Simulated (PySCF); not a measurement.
C2H7F3SSi2

```xyz
15

F     3.7800   -0.3866   -0.2068
C     2.5528    0.1635   -0.1347
F     2.0663    0.1377   -1.3866
F     2.7295    1.4470    0.1822
C     1.6833   -0.5924    0.8455
S     0.1353    0.2732    1.2297
Si   -1.0376    0.0158   -0.5897
Si   -3.2424    0.3503    0.0175
H     2.2296   -0.6841    1.7842
H     1.4749   -1.5800    0.4338
H    -0.4671    0.9404   -1.5661
H    -0.6513   -1.3352   -1.0085
H    -4.0605    0.2084   -1.1888
H    -3.4806    1.6828    0.5728
H    -3.7167   -0.6329    0.9936
```

Geometry: GFN2-xTB.

All numbers below come from CAM-B3LYP/def2-SVPD, SCF density, gas phase in PySCF 2.14.0.

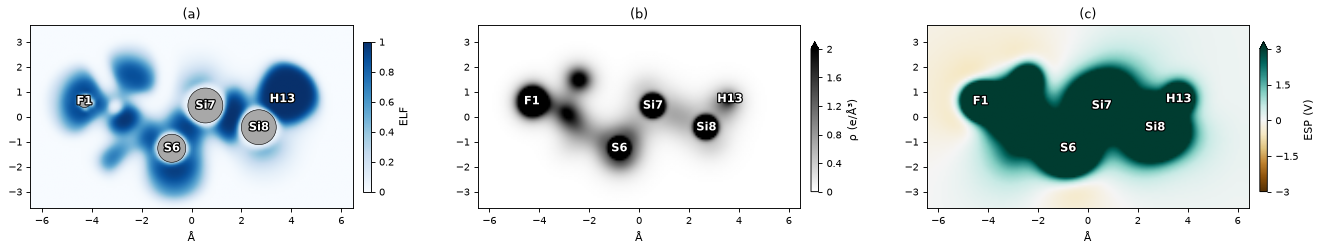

Figure 1. (a) electron localisation function; (b) electron density; (c) molecular electrostatic potential on the plane of atoms S6, Si7 and Si8. Grey discs cover the atomic cores in the ELF map.

What do the fields say about this system?

Answer. Atoms in the plane: F, S, Si and H.
Si–S (2.18 Å): ρ at the midpoint is about 0.77 e/Å³; the ELF peaks at about 0.95 between the atoms; a covalent bond.
Si–Si (2.31 Å): ρ is about 0.69 e/Å³ halfway; the ELF peaks at about 1 between the atoms (a shared electron pair).
Si–H (1.46 Å): ρ at the midpoint is about 0.79 e/Å³; the ELF climbs to about 1 towards the hydrogen, as it does in any bond to H.
The ELF also peaks beside S6, F1 and F3, away from the bonds: lone-pair regions.
In this plane, outside the dense part of the molecule, the potential is most negative (−0.6 V) near F1.

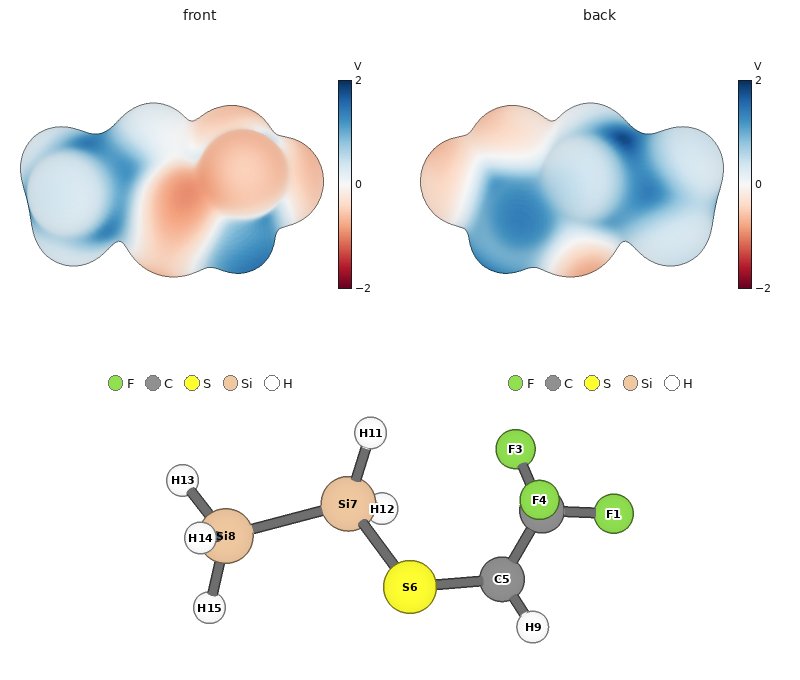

Figure 2. The electrostatic potential painted on the density surface at 0.002 e/bohr³, seen from the front and from behind; the colour scale runs from red (negative) to blue (positive). The bare structure is drawn below in the same view.

Describe the electrostatic potential map.

Answer. The most negative region (about −0.9 V) lies over F4 and S6, the most positive (about +1.7 V) over Si7.

How polar is the molecule by this calculation?

Answer. Its dipole moment is 2.31 D.

Cost: the TDDFT CAM-B3LYP/def2-SVPD run behind this (15 atoms in its input) took 2.1 min of wall time on one thread of Arm Neoverse N1, with a peak memory of 1.1 GiB. The host was shared with other jobs, which can slow a run.
